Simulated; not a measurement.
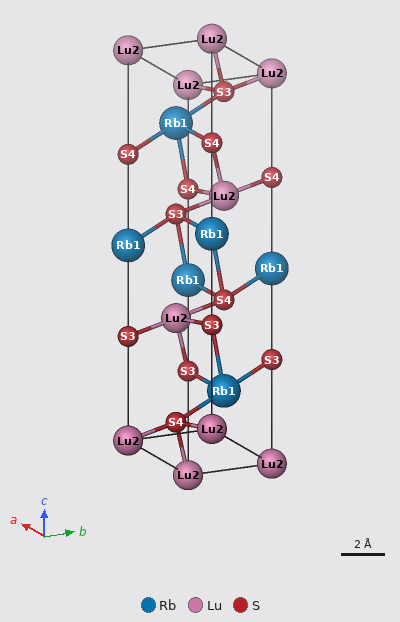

**Figure 1.** The structure as given in the input (ball-and-stick view of the cell 3 times as large as that of the calculation, set on its symmetry axes, seen at an oblique angle; atoms are numbered from 1 in the order of the input). Near neighbours in the crystal (not all of them lie inside the picture): Rb has 6 S at 3.22 Å; Lu has 6 S at 2.77 Å; S has 3 Lu at 2.77 Å and 3 Rb at 3.22 Å.

RbLuS2: single-point calculation

The run: single-point calculation of RbLuS2 (4 atoms in the cell). Method and program: DFT PBE, scalar-relativistic, plane waves, PAW, no spin polarisation.

Figures and captions count atoms from 1; the log counts them from 0 in places.

What the program printed:
```
basis.fft_grid_basis auto: the FFT boxes are laid along the combinations [[1, 0, -1], [0, 1, -1], [0, 0, 1]] of the cell's own vectors, 4.058, 4.058 and 7.729 Å long. The dense box has 30×30×54 points. Along the cell's own vectors, as sized, it would have 54×54×54, 3.24 times as many. Of the 12 symmetry operations that the crystal satisfies within crystal.symmetry.tolerance (time reversal apart; of a slab, those that keep its plane) the dense box along the cell's own vectors carries 12, and the one as laid loses 8 of those. basis.fft_grid_basis: typed keeps the cell's own vectors: state it where this run's energies or levels are differenced outside the engine with another run's, or held beside a run that keeps those vectors.
Engine: dft, x86_64-unknown-linux-gnu
Pseudopotentials: kind: paw
Pseudopotential: Rb, paw, valence charge 9, recommended cutoff 420 eV (normal), Rb.paw
Pseudopotential: Lu, paw, valence charge 25, recommended cutoff 420 eV (normal), Lu.paw
Pseudopotential: S, paw, valence charge 6, recommended cutoff 420 eV (normal), S.paw
Functional definition: PBE
  parameter kappa = 0.804
  parameter beta = 0.06672455060314922
  exchange = pbe_x(kappa = kappa, mu = beta*pi^2/3)
  correlation = pbe_c(beta = beta)
Crystal: 4 atoms, lattice volume = 105.010 Å³
Basis set: ecut = 420 eV, 2041 PW (Γ), FFT grids on a1−a3, a2−a3, a3, exchange–correlation on 60×60×108 points (8 copies of the dense FFT grid, shifted against one another)
Bands: 28, of which v1, the nominal top of the filled ones, is band 23 counted from 1 (22 counted from 0)
Symmetry: 12 space group operations
Space group: R-3m (ITA 166), of the structure as read, at distance tolerance 4.7e-5 Å
k-points: 65 of 512
Non-local potential: Rb, projectors of the file, l = 0: 3, l = 1: 2, l = 2: 2
Non-local potential: Lu, projectors of the file, l = 0: 3, l = 1: 2, l = 2: 2, l = 3: 3
Non-local potential: S, projectors of the file, l = 0: 2, l = 1: 2, l = 2: 2
PAW form: soft (Blöchl's): semilocal exchange-correlation on the pseudo side does not see the compensation charge
PAW one-centre angular grid: Rb, 110 points (default); XC on 64 Gauss nodes
PAW one-centre angular grid: Lu, 590 points (default); XC on 64 Gauss nodes
PAW one-centre angular grid: S, 110 points (default); XC on 64 Gauss nodes
Initial density: superposition of atomic densities (neutral atoms: chi_scale 0, normalization atom), corrected by the library's trained network
Initial wavefunctions: pseudopotential atomic-orbital guess
Functional: x = pbe(κ = 0.804, μ = 0.2195149727645171), c = pbe(β = 0.06672455060314922)
SCF iter   1: F=—  HF=-19811.101345 eV  |F-HF|=—  |Δ(HF+E_count)|=         —  Δρ=7.25e-4  dr2=7.80e-4  ethr=1.77e-3  ⟨swp⟩=7.4  Hψ=8942  notcnv=0
preconditioner: auto → Resta (q_TF=auto, 2.378 Å⁻¹)  ε∞=6.1  [insulator: Δε(μ)=2.334 eV  Ē_g=9.623 eV  σ=0.050 eV  W_gap=1.00  n_scr=28 (ndim 8)  ℏωp=21.7 eV  f_vac=0.048  D(μ)=0.00/eV (n_scr^D=0)  ε∞_Penn≈6.1]
SCF iter   2: F=—  HF=-19811.101811 eV  |F-HF|=—  |Δ(HF+E_count)|=   4.66e-4  Δρ=4.40e-4  dr2=1.76e-4  ethr=1.70e-6  ⟨swp⟩=3.4  Hψ=5223  notcnv=0  defer=13
SCF iter   3: F=—  HF=-19811.101645 eV  |F-HF|=—  |Δ(HF+E_count)|=   1.66e-4  Δρ=2.91e-4  dr2=1.08e-4  ethr=3.82e-7  ⟨swp⟩=2.9  Hψ=3644  notcnv=0
automatic band count: iteration 3 solves 27 bands in place of 28: the levels show a gap, and the empty bands left out lie too high to hold charge; the band table lists the bands solved (type scf.n_extra_bands for more)
SCF iter   4: F=—  HF=-19811.101682 eV  |F-HF|=—  |Δ(HF+E_count)|=   3.66e-5  Δρ=9.87e-5  dr2=1.00e-5  ethr=2.35e-7  ⟨swp⟩=2.0  Hψ=2666  notcnv=0
SCF iter   5: F=—  HF=-19811.101698 eV  |F-HF|=—  |Δ(HF+E_count)|=   1.64e-5  Δρ=3.84e-5  dr2=1.73e-6  ethr=2.18e-8  ⟨swp⟩=2.0  Hψ=3197  notcnv=0
SCF iter   6: F=-19811.101700 eV  HF=-19811.101700 eV  |F-HF|=6.30e-8  |Δ(HF+E_count)|=   1.03e-6  Δρ=8.64e-6  dr2=8.78e-8  ethr=2.17e-10  ⟨swp⟩=6.4  Hψ=11328  notcnv=0
SCF 1 converged in 6 iterations: F = -19811.101700 eV  dr2 = 8.78e-8
  greatest PAW one-centre occupation: 0.998 electrons in one spin orbital (limit 2), on the Lu atom at site 1 (counted from 0), in its partial waves of l = 0
SCF converged after 6 iterations
Free energy (F): -19811.101700 eV
Harris-Foulkes:  -19811.101700 eV  (|F-HF|=6.30e-8)
Internal energy: -19811.101700 eV  (E = F + TS)
E sigma→0 (E₀):  -19811.101700 eV
Fermi energy:    8.092169 eV
--- Per-component energies (eV) ---
  E_band       = -171.318421
  E_kinetic    = 825.082871
  E_local      = -9591.005170  (includes V_loc(G=0)·N_el)
  E_nonlocal   = 805.784430
  E_hartree    = 4026.827709
  E_xc         = -545.229635
  E_vxc        = -572.976178  (∫ρ·V_xc dr)
  E_paw        = -11191.840624  (= ΣΔE_a)
  E_vpaw       = 308.125768  (= ΣTr[D̂ρ^β])
  E_aug_tail   = 0.000038  (compensation charges beyond the density's cutoff)
  E_ewald      = -4140.721319
  E_smearing   = -0.000000  (= −TS)
  E_closure    = 0.000000  (closes the sum)
  Σ components = -19811.101700   (vs F -19811.101700, Δ=0.00e0)
--- Forces (eV/Å), atoms counted from 1 ---
  atom   1  Rb    -0.00000000     0.00000000     0.00000000
  atom   2  Lu     0.00000000     0.00000000    -0.00000000
  atom   3  S     -0.00000000     0.00000000     0.60210986
  atom   4  S      0.00000000    -0.00000000    -0.60210986
  max |Σ_I F_I| component: 1.73e-18 eV/Å
--- Stress (GPa, compression-positive) ---
       -1.318911       0.000000      -0.000000
        0.000000      -1.318911       0.000000
       -0.000000       0.000000       1.489818
  P = ⅓ Tr σ = -0.3827 GPa (-3.827 kbar)
--- Band table (eV; the first three rows and the last of 65) ---
  k-point 0: bands = ["-48.2165", "-18.9335", "-18.8252", "-18.8252", "-18.6125", "-4.5518", "-4.2388", "-2.5530", "-2.5530", "-2.1505", "3.0375", "3.0375", "3.0589", "3.0650", "3.0763", "3.0763", "3.1099", "3.9262", "5.3456", "5.3456", "6.8422", "6.9187", "6.9187", "10.4288", "10.6435", "10.6435", "10.7271"]
  k-point 1: bands = ["-48.2162", "-18.9308", "-18.8388", "-18.8282", "-18.6050", "-4.4865", "-4.1882", "-2.6162", "-2.5739", "-2.2144", "3.0368", "3.0413", "3.0587", "3.0677", "3.0702", "3.0759", "3.1040", "4.1039", "5.2319", "5.3945", "6.2632", "6.7369", "6.7843", "10.4274", "10.9603", "10.9894", "11.1247"]
  k-point 2: bands = ["-48.2155", "-18.9244", "-18.8714", "-18.8354", "-18.5867", "-4.3147", "-4.0930", "-2.7341", "-2.6237", "-2.3574", "3.0408", "3.0498", "3.0536", "3.0634", "3.0755", "3.0780", "3.0919", "4.3606", "4.9604", "5.4194", "5.5043", "6.3818", "6.5824", "10.0854", "11.5779", "11.6132", "11.8723"]
  k-point 64: bands = ["-48.2165", "-18.9351", "-18.8252", "-18.8252", "-18.6107", "-4.8298", "-3.7695", "-2.5532", "-2.5532", "-2.3941", "3.0366", "3.0366", "3.0435", "3.0621", "3.0762", "3.0762", "3.1099", "4.4284", "5.4123", "5.4123", "5.9886", "6.7798", "6.7798", "10.5655", "10.7295", "10.7295", "11.6122"]
```

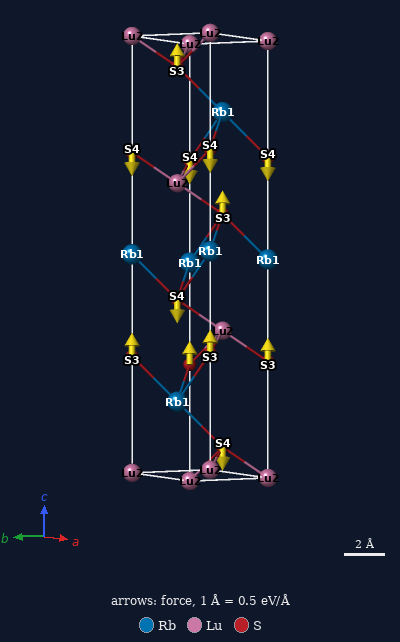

**Figure 2.** Forces on the atoms as yellow arrows (ball-and-stick view of the cell 3 times as large as that of the calculation, set on its symmetry axes, seen at an oblique angle; atoms are numbered from 1 in the order of the input). The largest act on S3, S4 (0.60 eV/Å). The geometry is not a stationary point of this energy.

This output came from the following input.

Input file:
```yaml
crystal:
  lattice:
    - [2.0287533631, 1.1713013004, 7.3651488757]
    - [-2.0287533631, 1.1713013004, 7.3651488757]
    - [0.0, -2.3426026006, 7.3651488757]
  atoms:
    - { symbol: Rb, position: [0.5, 0.5, 0.5] }
    - { symbol: Lu, position: [0.0, 0.0, 0.0] }
    - { symbol: S, position: [0.2667, 0.2667, 0.2667] }
    - { symbol: S, position: [0.7333, 0.7333, 0.7333] }
basis:
  ecutwfc: 420
  ecutrho_ratio: 4
kpoints:
  mp_grid: { grid: [8, 8, 8] }
hamiltonian:
  xc: pbe
scf:
  occupations: { method: gaussian, width: 0.05 }
output:
  forces: true
  stress: true
  eigenvalues: true
```

Run as:
```bash
dft run input.yaml --threads 4 --pin off --max-ram 6144MiB --backend cpu --events-out ev --progress --plain --runs-dir out
```

Results in brief:

```csv
quantity,value
outcome,converged
space group (tolerance 0.01 Å),R-3m (166)
electrons treated,46
free energy,−19811.1017 eV
Fermi energy,8.092 eV
gap on the k-point mesh,2.35 eV
pressure,−0.38 GPa
largest force (length of the vector),0.602 eV/Å
hardware,"4 threads of AMD EPYC (Zen 5), 16 GiB of memory available, shared host"
wall time,1.6 s (CPU time 3.7 s)
peak memory,0.58 GiB
```
